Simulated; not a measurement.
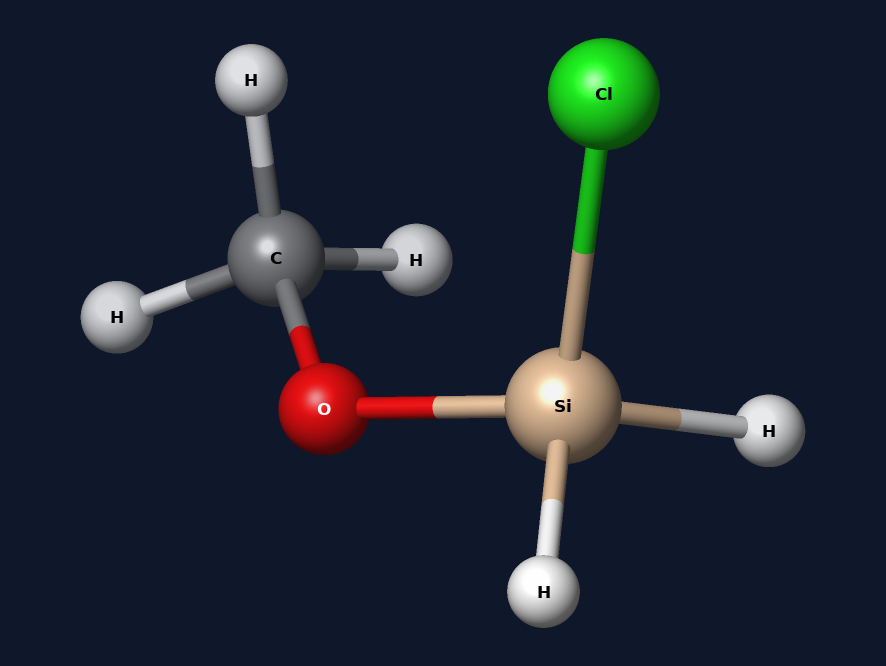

Every bond is drawn as one stick, whatever its order.

Describe the molecule.

It has 9 atoms: 1 carbon, 5 hydrogen, 1 chlorine, 1 oxygen and 1 silicon (CH₅ClOSi). This geometry has C1 symmetry. Coordination: 1 Si tetrahedral; 1 O bent; 1 C tetrahedral.

The parts below concern this one geometry. Atoms keep their numbers from picture to picture. The geometry was computed by an optimisation with PBE0-D4/def2-TZVP.

**Geometry**

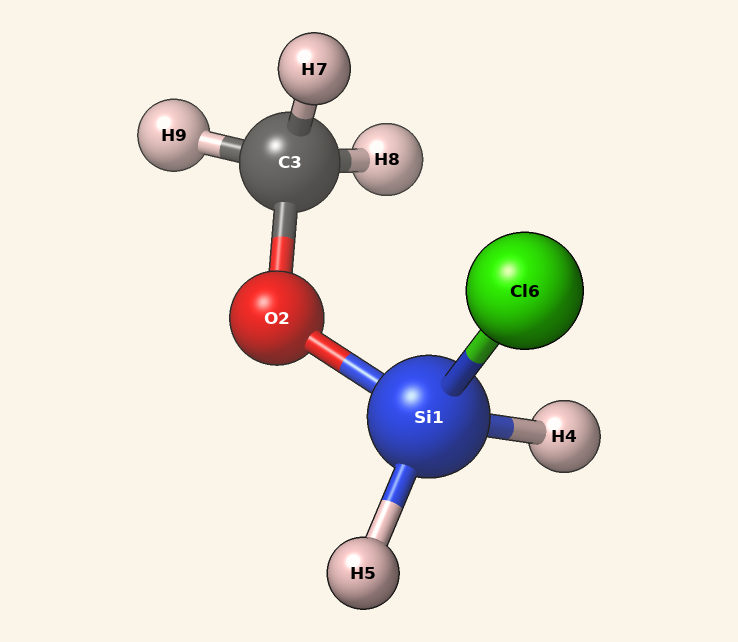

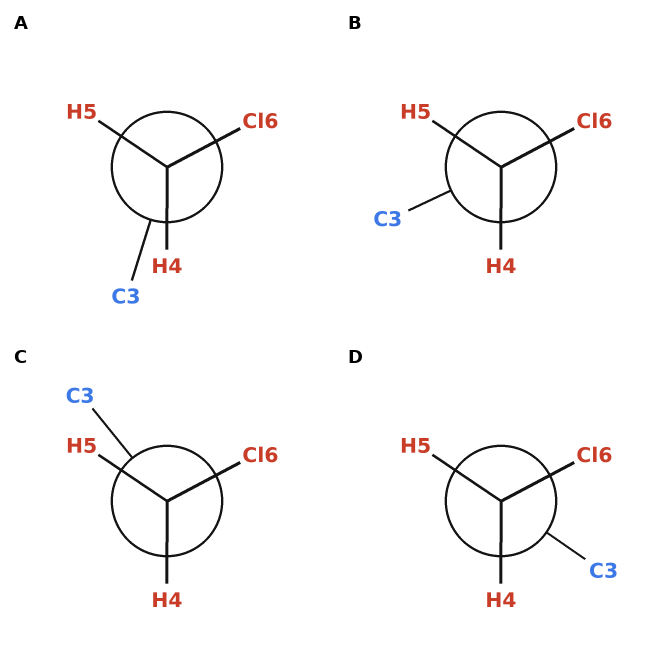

Atoms fade into the background with distance from the viewer. Bonds that would overlap in a projection are set slightly apart.

Question: Which Newman projection shows the view along Si1–O2, with Si1 in front?

Answer: D. The torsion angle Cl6–Si1–O2–C3 is 63°, synclinal (gauche).

**Charges**

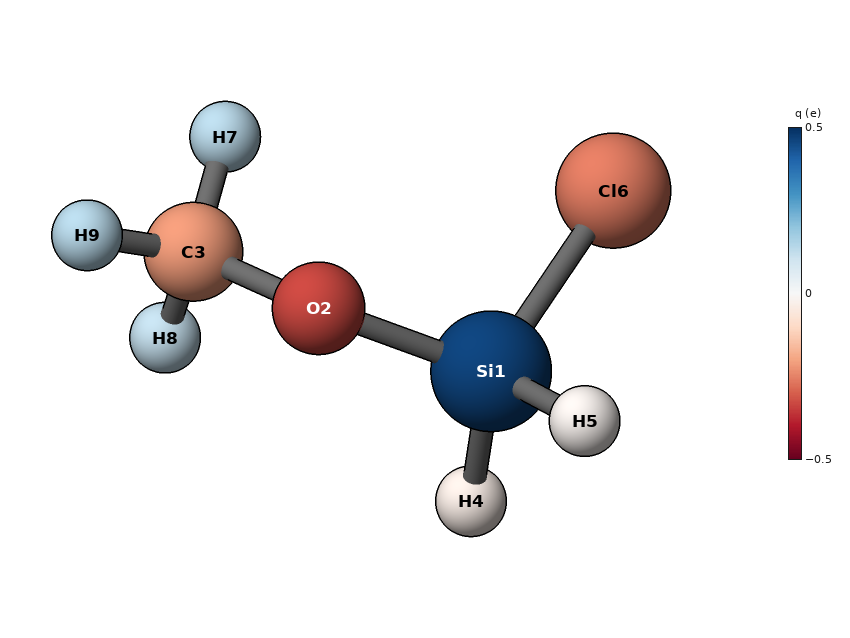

Atoms are coloured by their Mulliken charges. Level of theory: RKS PBE0-D4/def2-TZVP.

Question: Which atom carries the highest charge (most positive or least negative)?

Answer: Si1 (0.46 e).

Question: And the lowest?

Answer: O2 (−0.33 e).

Give the Mulliken charges atom by atom.

```tsv
atom	value (e)
Si1	0.46
O2	−0.33
C3	−0.21
H4	−0.03
H5	−0.02
Cl6	−0.26
H7	0.13
H8	0.12
H9	0.14
```

**Electronic properties**

Method: RKS PBE0-D4/def2-TZVP.

Question: Estimate the harmonic zero-point energy.

Answer: 161.7 kJ/mol.

Question: What is the dispersion correction?

Answer: −14.8 kJ/mol.

Question: Estimate the dipole moment.

Answer: 1.53 D.

**Thermal motion**

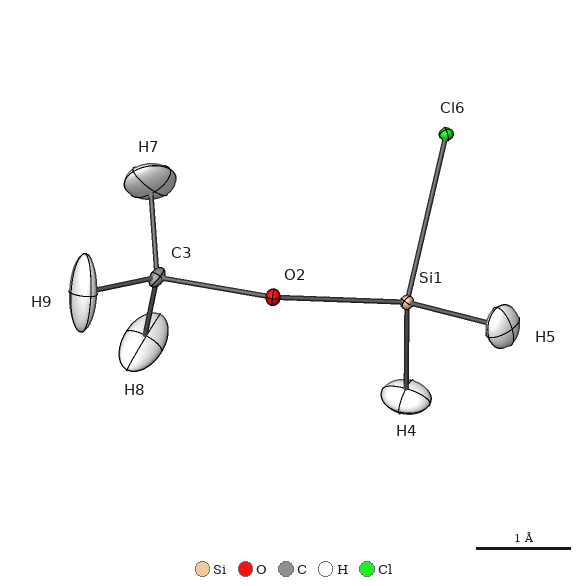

Displacement ellipsoids at the 50 % level, from the internal vibrations of the free molecule (harmonic, no overall translation or rotation; no half-axis is drawn under 0.075 Å). Vibrations computed with RKS PBE0-D4/def2-TZVP. Temperature: 0 K (zero-point motion alone).

List U_eq and the three principal root-mean-square amplitudes for each kind of atom.

```tsv
atom	U_eq (Å²)	rms amplitudes (Å)
Si1	0.00084	0.021, 0.026, 0.038
O2	0.0021	0.029, 0.045, 0.059
C3	0.0029	0.027, 0.043, 0.079
H4	0.0198	0.088, 0.144, 0.176
H5	0.0178	0.091, 0.144, 0.156
Cl6	0.00074	0.012, 0.020, 0.041
H7	0.0347	0.085, 0.166, 0.263
H8	0.0344	0.078, 0.140, 0.278
H9	0.0335	0.091, 0.129, 0.275
```

Mulliken values depend strongly on the basis set and can even reverse the polarity of a bond.

Wall time of the runs with 9 atoms in the input: PBE0-D4/def2-TZVP relaxation, 20 s; PBE0-D4/def2-TZVP vibrational analysis, 4 min. They ran on 4 threads of Intel Xeon at 2.5 GHz. Launch command: `dft run in.yaml --threads 4 --pin off --events-out ev --progress --plain --max-ram 9574MiB`. The times give a sense of scale, and aren't a controlled comparison. The hosts were shared, so the times are rough. The program was a development build.
